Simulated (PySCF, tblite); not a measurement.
# C₂H₉GeNSi₂: geometry, infrared bands and NMR shifts

Aim: predict the infrared bands and NMR shifts of C₂H₉GeNSi₂ (`N#[C][GeH2][CH2][SiH2][SiH3]`).

Programs: tblite 0.8.0 and PySCF 2.14.0, with density-fitted response routines of our own. Each step states its level of theory. These are calculated values for one molecule in the gas phase, unless marked as measured. Atoms count from 0, in the outputs and in this text.

### 1 The starting structure

15 atoms, charge 0, multiplicity 1; geometry from: force field or distance geometry start.

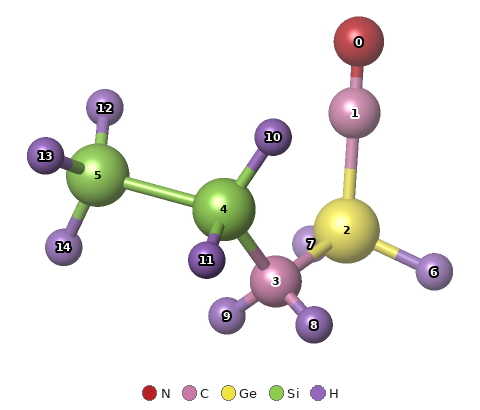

The starting geometry (nitrogen red, carbon pink, germanium yellow, silicon green, hydrogen purple), atoms numbered.

### 2 Relaxing the molecule with GFN2-xTB

What the job is given:

```
{"job": {"kind": "relax", "xc": "GFN2-xTB", "basis": "xTB"}, "charge": 0, "multiplicity": 1}
N     -2.044600     2.281700     1.400400
C     -1.996300     1.174100     1.084600
Ge    -1.912500    -0.664300     0.586100
C     -0.490700    -1.017100    -0.645700
Si     0.582800     0.421400    -1.052300
Si     2.364500     0.464600     0.298100
H     -3.259500    -1.133000    -0.041500
H     -1.686700    -1.452200     1.889500
H     -0.936200    -1.370800    -1.605000
H      0.142200    -1.805400    -0.185000
H     -0.105500     1.700000    -1.111700
H      1.148500     0.117400    -2.404000
H      2.010800     1.098100     1.571000
H      3.448500     1.121600    -0.428800
H      2.730200    -0.928100     0.622300
```

The run is started by

```bash
$ OMP_NUM_THREADS=1 python probes_run.py task.json out
```

This one command runs all jobs of the session in turn.

Log:

```text
step      E/eV     max force
  0    -464.80507    1.810
  1    -464.88469    3.114
  2    -464.91245    2.137
  3    -464.97587    0.477
  4    -465.00164    0.463
  5    -465.04357    0.906
  6    -465.07226    0.698
  7    -465.09503    0.432
  8    -465.10827    0.329
  9    -465.12015    0.378
 10    -465.13199    0.347
 11    -465.13970    0.213
 12    -465.14371    0.127
 13    -465.14573    0.134
 14    -465.14716    0.127
 15    -465.14859    0.098
 16    -465.14977    0.091
 17    -465.15071    0.098
 18    -465.15155    0.088
 19    -465.15237    0.083
 20    -465.15318    0.070
 21    -465.15393    0.093
 22    -465.15458    0.078
 23    -465.15522    0.097
 24    -465.15592    0.111
 25    -465.15664    0.083
 26    -465.15725    0.066
 27    -465.15770    0.050
 28    -465.15809    0.062
 29    -465.15853    0.062
 30    -465.15905    0.067
 31    -465.15956    0.059
 32    -465.16002    0.054
 33    -465.16049    0.061
 34    -465.16111    0.069
 35    -465.16195    0.086
 36    -465.16293    0.086
 37    -465.16386    0.075
 38    -465.16475    0.081
 39    -465.16572    0.096
 40    -465.16691    0.095
 41    -465.16814    0.084
 42    -465.16911    0.072
 43    -465.16986    0.067
 44    -465.17082    0.111
 45    -465.17234    0.135
 46    -465.17420    0.114
 47    -465.17589    0.103
 48    -465.17715    0.083
 49    -465.17832    0.100
 50    -465.18017    0.128
 51    -465.18295    0.171
 52    -465.18549    0.249
 53    -465.18864    0.130
 54    -465.19149    0.123
 55    -465.19394    0.119
 56    -465.19613    0.132
 57    -465.19778    0.102
 58    -465.19884    0.083
 59    -465.19932    0.175
 60    -465.20058    0.099
 61    -465.20197    0.063
 62    -465.20384    0.093
 63    -465.20531    0.119
 64    -465.20669    0.135
 65    -465.20777    0.071
 66    -465.20868    0.065
 67    -465.20969    0.129
 68    -465.21128    0.178
 69    -465.21313    0.169
 70    -465.21479    0.110
 71    -465.21598    0.090
 72    -465.21676    0.106
 73    -465.21756    0.127
 74    -465.21864    0.098
 75    -465.21985    0.077
 76    -465.22087    0.103
 77    -465.22184    0.105
 78    -465.22252    0.056
 79    -465.22280    0.049
 80    -465.22307    0.050
 81    -465.22377    0.082
 82    -465.22464    0.118
 83    -465.22566    0.096
 84    -465.22627    0.060
 85    -465.22653    0.041
 86    -465.22667    0.033
 87    -465.22689    0.048
 88    -465.22719    0.046
 89    -465.22741    0.031
 90    -465.22750    0.017
 91    -465.22756    0.019
 92    -465.22763    0.024
 93    -465.22775    0.030
 94    -465.22788    0.031
 95    -465.22799    0.025
 96    -465.22806    0.020
 97    -465.22810    0.018
 98    -465.22817    0.025
 99    -465.22830    0.042
100    -465.22852    0.052
101    -465.22878    0.046
102    -465.22897    0.033
103    -465.22906    0.024
104    -465.22913    0.025
105    -465.22923    0.035
106    -465.22943    0.083
107    -465.22979    0.073
108    -465.23037    0.084
109    -465.23109    0.058
110    -465.23139    0.029
111    -465.23149    0.028
112    -465.23159    0.042
113    -465.23179    0.038
114    -465.23211    0.070
115    -465.23247    0.057
116    -465.23278    0.056
117    -465.23302    0.088
118    -465.23325    0.076
119    -465.23347    0.040
120    -465.23369    0.038
121    -465.23397    0.041
122    -465.23431    0.039
123    -465.23464    0.098
124    -465.23468    0.119
125    -465.23489    0.026
126    -465.23495    0.050
127    -465.23500    0.021
128    -465.23504    0.015
129    -465.23507    0.014
130    -465.23509    0.012
131    -465.23511    0.009
```

Step by step: (not every step is listed)

| step | energy from step 0 (eV) | largest force (eV/Å) |
| --- | --- | --- |
| 0 | 0.0000 | 1.8097 |
| 1 | -0.0796 | 3.1140 |
| 2 | -0.1074 | 2.1366 |
| 3 | -0.1708 | 0.4775 |
| 4 | -0.1966 | 0.4627 |
| 5 | -0.2385 | 0.9059 |
| 6 | -0.2672 | 0.6980 |
| 7 | -0.2900 | 0.4320 |
| 8 | -0.3032 | 0.3286 |
| 19 | -0.3473 | 0.0831 |
| 30 | -0.3540 | 0.0670 |
| 41 | -0.3631 | 0.0837 |
| 52 | -0.3804 | 0.2487 |
| 63 | -0.4002 | 0.1193 |
| 74 | -0.4136 | 0.0978 |
| 85 | -0.4215 | 0.0410 |
| 96 | -0.4230 | 0.0195 |
| 107 | -0.4247 | 0.0734 |
| 118 | -0.4282 | 0.0756 |
| 126 | -0.4299 | 0.0502 |
| 127 | -0.4299 | 0.0205 |
| 128 | -0.4300 | 0.0153 |
| 129 | -0.4300 | 0.0144 |
| 130 | -0.4300 | 0.0117 |
| 131 | -0.4300 | 0.0090 |

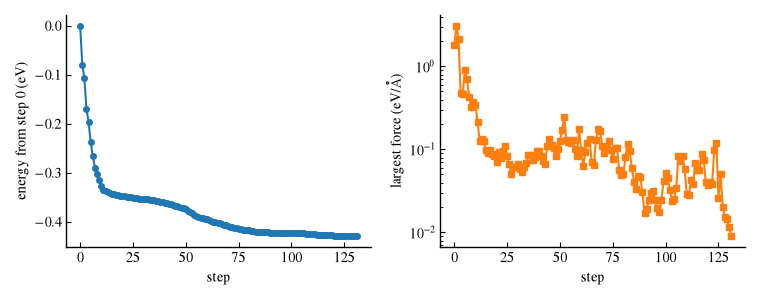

Energy and largest force along the relaxation.

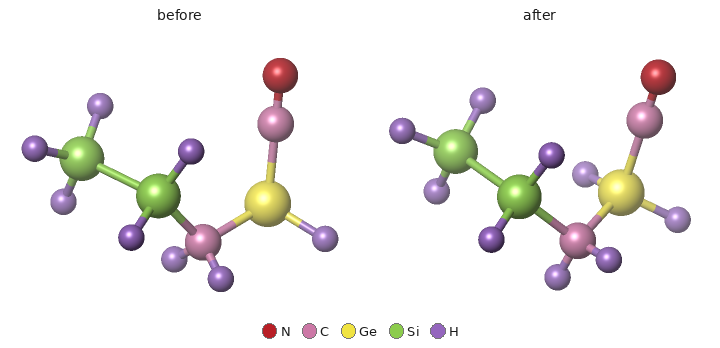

The geometry before (left) and after (right).

Close pairs (by a distance rule), those that changed most:

| bond | before (Å) | after (Å) | change (Å) |
| --- | --- | --- | --- |
| Si4–Si5 | 2.236 | 2.315 | +0.079 |
| C3–Si4 | 1.840 | 1.916 | +0.075 |
| Ge2–H6 | 1.558 | 1.509 | -0.049 |
| Ge2–C3 | 1.914 | 1.963 | +0.049 |
| Ge2–H7 | 1.540 | 1.503 | -0.036 |
| C3–H8 | 1.115 | 1.091 | -0.025 |
| Si4–H11 | 1.497 | 1.473 | -0.024 |
| C3–H9 | 1.111 | 1.090 | -0.021 |

The final coordinates are the input of the step that follows.

### 3 Harmonic vibrations with GFN2-xTB

What the job is given:

```
{"job": {"kind": "ir", "xc": "GFN2-xTB", "basis": "xTB"}, "charge": 0, "multiplicity": 1}
N     -2.304785     2.298023     1.055840
C     -2.046783     1.187136     0.951309
Ge    -1.600503    -0.665903     0.757129
C     -0.669111    -0.946479    -0.947643
Si     0.712603     0.344239    -1.254852
Si     2.211407     0.358048     0.509778
H     -2.915236    -1.395322     0.882182
H     -0.763537    -0.989048     1.963346
H     -1.397670    -0.905117    -1.758137
H     -0.254954    -1.955187    -0.948861
H      0.031606     1.630656    -1.456261
H      1.296658    -0.022270    -2.556393
H      1.656136     1.012722     1.699239
H      3.448671     1.056293     0.158796
H      2.591086    -0.999801     0.922617
```

Log:

```text
mode    cm-1     km/mol
  1      18.6      1.71
  2      49.5      0.27
  3      72.0      3.47
  4      78.4      0.29
  5     131.3      5.50
  6     171.6      0.40
  7     251.0      9.09
  8     318.9      2.65
  9     357.5     46.35
 10     413.6     20.11
 11     439.0     66.50
 12     459.0      5.73
 13     462.9      3.88
 14     473.0     20.04
 15     528.0      6.66
 16     588.0     13.24
 17     634.0     98.99
 18     639.6    121.85
 19     698.7    352.21
 20     718.2    535.68
 21     744.7    144.27
 22     779.9    271.53
 23     805.8    135.28
 24     812.7    240.31
 25     814.2     54.91
 26     830.2    143.12
 27     996.0      7.27
 28    1095.6     44.42
 29    1432.6      0.57
 30    1925.4    311.73
 31    1995.9    451.69
 32    2171.9    251.56
 33    2195.7      4.74
 34    2211.8    504.75
 35    2224.5    342.05
 36    2255.8    329.65
 37    2338.6     35.69
 38    2955.6     37.09
 39    2964.6     15.57
```

Which atoms move in the most intense modes:

| cm⁻¹ | km/mol | atoms |
| --- | --- | --- |
| 699 | 352.2 | H11 23 %, H6 21 %, C3 18 %, H7 15 % |
| 718 | 535.7 | C3 20 %, H7 16 %, H8 15 %, H10 14 % |
| 780 | 271.5 | H11 19 %, H12 18 %, H10 18 %, H13 15 % |
| 1925 | 311.7 | H6 78 %, H7 21 % |
| 1996 | 451.7 | H7 78 %, H6 21 % |
| 2212 | 504.8 | H14 53 %, H10 43 % |
| 2224 | 342.1 | H12 93 % |
| 2256 | 329.6 | H13 97 % |

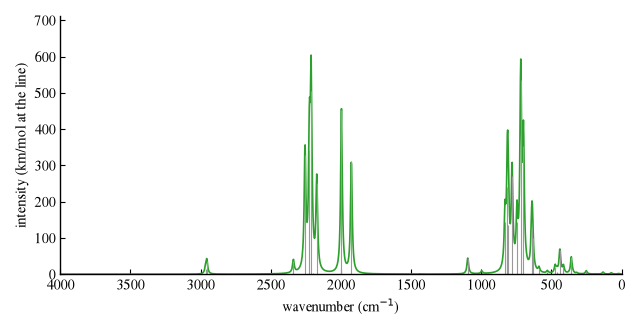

The infrared spectrum from these modes, unscaled. Lines are broadened to a width of 14 cm⁻¹ (Lorentzian).

### 4 NMR shieldings: PBE0/pcSseg-1

The job, as its differences from that of step 3:

```diff
@@ -1,2 +1,2 @@
-{"job": {"kind": "ir", "xc": "GFN2-xTB", "basis": "xTB"}, "charge": 0, "multiplicity": 1}
+{"job": {"kind": "nmr", "xc": "PBE0", "basis": "pcSseg-1"}, "charge": 0, "multiplicity": 1}
 N     -2.304785     2.298023     1.055840
```

Level: GIAO PBE0/pcSseg-1 NMR shielding, non-relativistic, gas phase.

Log:

```text
coarse grid: 57968 points
cycle   1  E = -2791.3244792737  dE = -4.332e-01  |g| = 9.638e-01  |ddm| = 3.596e+00
cycle   2  E = -2791.1740532253  dE =  1.504e-01  |g| = 1.243e+00  |ddm| = 1.192e+00
cycle   3  E = -2791.3827803495  dE = -2.087e-01  |g| = 4.030e-01  |ddm| = 8.929e-01
cycle   4  E = -2791.4164565867  dE = -3.368e-02  |g| = 8.120e-02  |ddm| = 2.406e-01
cycle   5  E = -2791.4175154158  dE = -1.059e-03  |g| = 1.615e-02  |ddm| = 6.232e-02
cycle   6  E = -2791.4175882992  dE = -7.288e-05  |g| = 4.538e-03  |ddm| = 2.065e-02
cycle   7  E = -2791.4175925819  dE = -4.283e-06  |g| = 8.673e-04  |ddm| = 3.911e-03
final grid: 118648 points
cycle   8  E = -2791.4175706974  dE = -6.036e-08  |g| = 9.206e-04  |ddm| = 2.709e-03
cycle   9  E = -2791.4175704632  dE =  2.342e-07  |g| = 1.424e-03  |ddm| = 1.813e-03
cycle  10  E = -2791.4175708575  dE = -3.944e-07  |g| = 4.129e-04  |ddm| = 9.789e-04
cycle  11  E = -2791.4175708958  dE = -3.834e-08  |g| = 3.884e-05  |ddm| = 2.940e-04
cycle  12  E = -2791.4175708961  dE = -2.956e-10  |g| = 6.572e-06  |ddm| = 4.210e-05
converged SCF energy = -2791.4175708961

GIAO shielding tensors (ppm)
atom      isotropic    diamagn.    paramagn.     s11        s22        s33       span
  0 N      -99.744     338.131    -437.875   -303.201   -299.269    303.238    606.439
  1 C       65.027     264.333    -199.305    -49.638    -46.416    291.135    340.773
  2 Ge    1525.132    2755.913   -1230.781   1433.805   1500.713   1640.878    207.073
  3 C      196.898     256.369     -59.471    189.254    197.867    203.572     14.318
  4 Si     424.649     881.160    -456.511    401.838    409.485    462.624     60.786
  5 Si     468.564     881.041    -412.477    455.258    472.818    477.614     22.356
  6 H       27.172      27.256      -0.084     20.130     21.695     39.692     19.562
  7 H       27.437      29.456      -2.019     21.357     22.756     38.196     16.839
  8 H       31.103      30.523       0.580     25.010     28.185     40.114     15.104
  9 H       31.742      31.675       0.067     26.424     28.404     40.399     13.975
 10 H       27.253      31.109      -3.856     23.583     26.158     32.018      8.435
 11 H       27.346      29.439      -2.092     23.106     25.200     33.734     10.628
 12 H       27.969      30.318      -2.349     23.941     27.468     32.499      8.558
 13 H       28.241      29.118      -0.877     24.657     25.289     34.778     10.121
 14 H       28.300      29.799      -1.499     24.777     26.620     33.503      8.726
```

Run time: 66 s. Hardware: 1 thread of Arm Neoverse N1, shared host; peak memory 0.77 GiB.

Shifts follow as δ = σ(reference) − σ, with reference shieldings (ppm) from runs at the same level and on the same kind of geometry: ¹H TMS 31.72, ¹³C TMS 186.9, ²⁹Si TMS 349.2, ¹⁵N NH3 267.7, ⁷³Ge GeMe4 1331. The references are single molecules in the gas phase, so shifts against H2O, NH3, PH3, H3PO4 or CFCl3 are not on the usual liquid scales and can be off by tens of ppm. Atoms listed in one row are averaged.

| atoms | environment | σ (ppm) | δ (ppm) |
| --- | --- | --- | --- |
| C1 | nitrile carbon | 65.0 | 121.9 |
| C3 | sp3 CH2 bonded to Ge and Si | 196.9 | -10.0 |
| H10, H11 | hydrogen on a silicon bonded to C, Si | 27.30 | 4.42 |
| H6, H7 | hydrogen on a germanium bonded to 2 C | 27.30 | 4.41 |
| H12, H13, H14 | hydrogen on a silicon bonded to Si | 28.17 | 3.55 |
| H8, H9 | hydrogen on an sp3 CH2 bonded to Ge and Si | 31.42 | 0.29 |
| N0 | nitrile nitrogen | -99.7 | 367.5 |
| Ge2 | germanium bonded to 2 C, 2 H | 1525 | -194 |
| Si4 | silicon bonded to C, Si, 2 H | 424.6 | -75.5 |
| Si5 | silicon bonded to Si, 3 H | 468.6 | -119.4 |

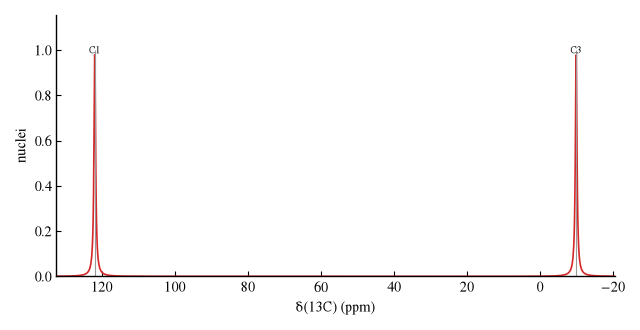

¹³C lines at the computed shifts, without couplings. Lines are broadened to a width of 0.53 ppm (Lorentzian).

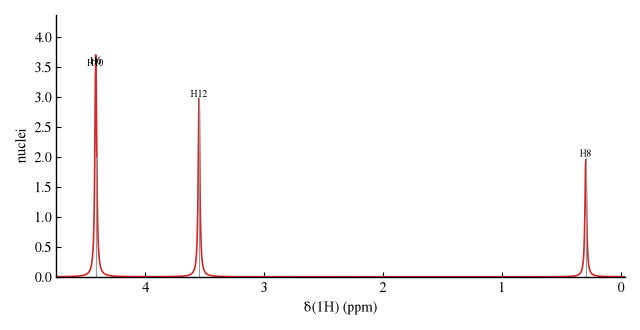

¹H lines at the computed shifts, without couplings. Lines are broadened to a width of 0.02 ppm (Lorentzian).

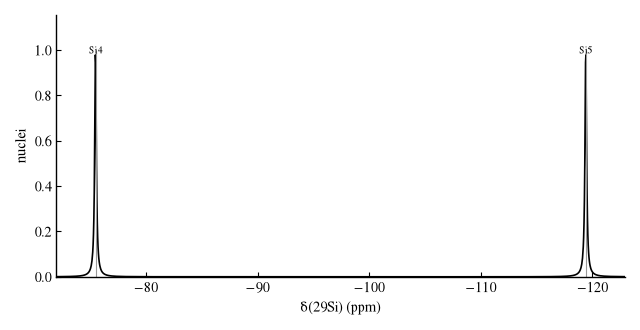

²⁹Si lines at the computed shifts, without couplings. Lines are broadened to a width of 0.18 ppm (Lorentzian).

Charges from the same density, by scheme (e):

| atoms | Mulliken | IAO | Hirshfeld | ESP fit |
| --- | --- | --- | --- | --- |
| N0 | -0.23 | -0.20 | -0.21 | -0.40 |
| C1 | -0.18 | -0.14 | -0.04 | 0.18 |
| Ge2 | 0.46 | 0.64 | 0.39 | 0.35 |
| C3 | -0.78 | -0.77 | -0.23 | -0.39 |
| Si4 | 0.30 | 0.45 | 0.25 | 0.28 |
| Si5 | 0.17 | 0.27 | 0.21 | 0.17 |

IAO charges:

N0 -0.20; C1 -0.14; Ge2 0.64; C3 -0.77; Si4 0.45; Si5 0.27; H6 -0.07; H7 -0.07; H8 0.17; H9 0.17; H10 -0.09; H11 -0.10; H12 -0.09; H13 -0.09; H14 -0.10

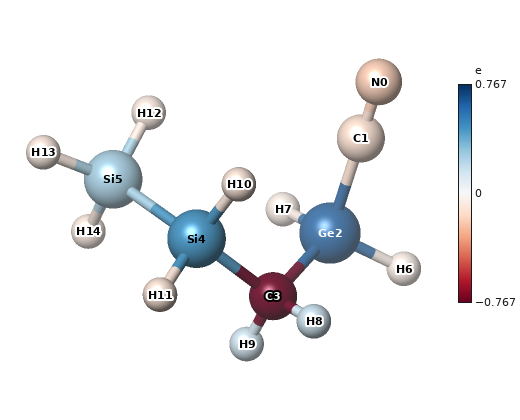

IAO charges, as colours on the atoms.

Mayer bond orders: N0–C1 2.96, C1–Ge2 0.77, Ge2–C3 1.00, C3–Si4 0.87, Si4–Si5 0.91.

Orbitals, density, ELF and potential are computed afterwards from the orbital file.

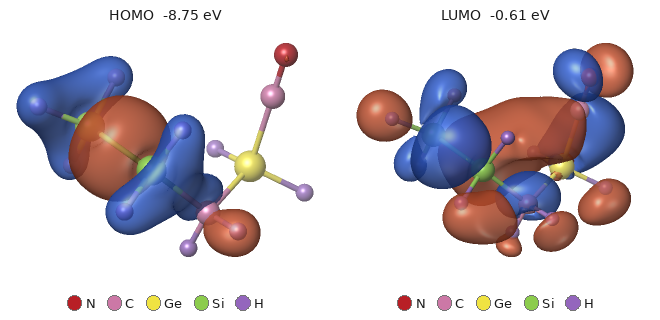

Frontier orbitals at PBE0/pcSseg-1; each surface holds 70 % of the orbital's density, blue and red mark the sign.

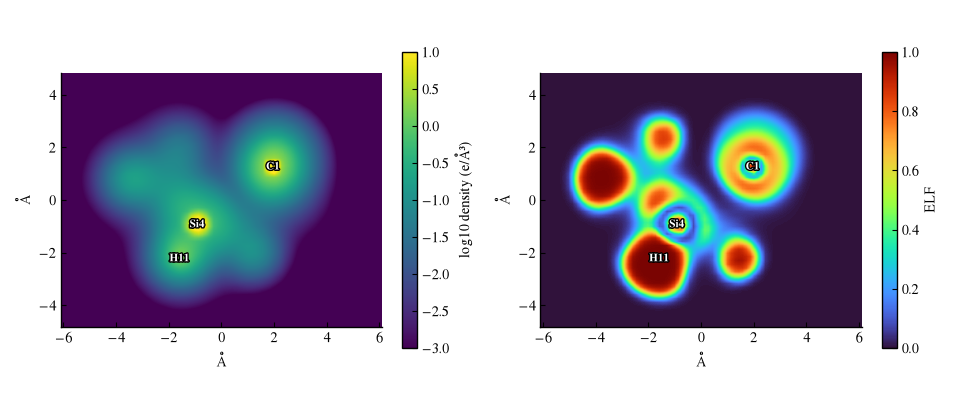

Density (left) and ELF (right) in a plane through or near 3 of the atoms.

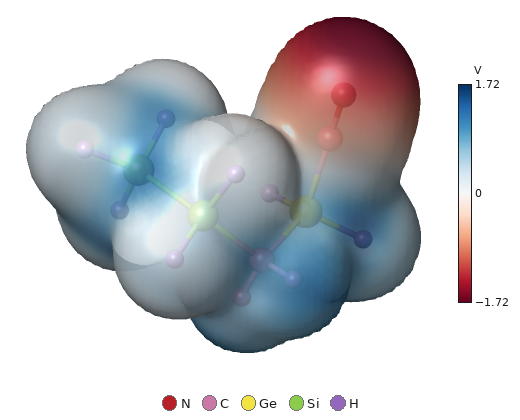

The potential that a unit positive charge feels on the 0.002 e/bohr³ surface, from -1.72 V near N0 to 1.44 V near H6.

### 5 What came out

| quantity | value |
| --- | --- |
| strongest single infrared mode (GFN2-xTB) | 718 cm⁻¹, 536 km/mol |
| zero-point energy (GFN2-xTB) | 55.8 kcal/mol |
| ¹³C shifts against TMS (PBE0/pcSseg-1) | 121.9, -10.0 ppm |
| ¹H shifts against TMS (PBE0/pcSseg-1, means over atoms taken as alike) | 4.42, 4.41, 3.55, 0.29 ppm |
| ¹⁵N shifts against NH3 (PBE0/pcSseg-1) | 367.5 ppm |
| ⁷³Ge shifts against GeMe4 (PBE0/pcSseg-1) | -194 ppm |
| ²⁹Si shifts against TMS (PBE0/pcSseg-1) | -75.5, -119.4 ppm |
| surface potential, least and greatest | -1.72 V and 1.44 V |

What this shows: Relaxing lowered the energy by 0.430 eV in 131 steps; the close pair that moved most is Si4–Si5, from 2.236 to 2.315 Å. All 39 modes are real, so the xTB geometry is a minimum. The strongest single mode, at 718 cm⁻¹, has its largest shares on C3, H7, H8 and H10 (the list is cut at 4 atoms). GFN2-xTB is a fitted tight-binding method: band positions and strengths are rough. Its intensities can rank the bands wrongly. The most deshielded carbon is C1 (nitrile carbon), at 121.9 ppm: typical of a nitrile. At PBE0/pcSseg-1: The widest tensor belongs to N0: span 606 ppm, with a paramagnetic part of -438 ppm. By nearest atom (PBE0/pcSseg-1), the HOMO sits on Si4, Si5 about 27 % each; 5 H atoms about 6 % each and the LUMO on C1 11 %; Si4 11 %. Spin-orbit coupling is left out, which matters for shieldings and couplings at and beside the heavy atoms.
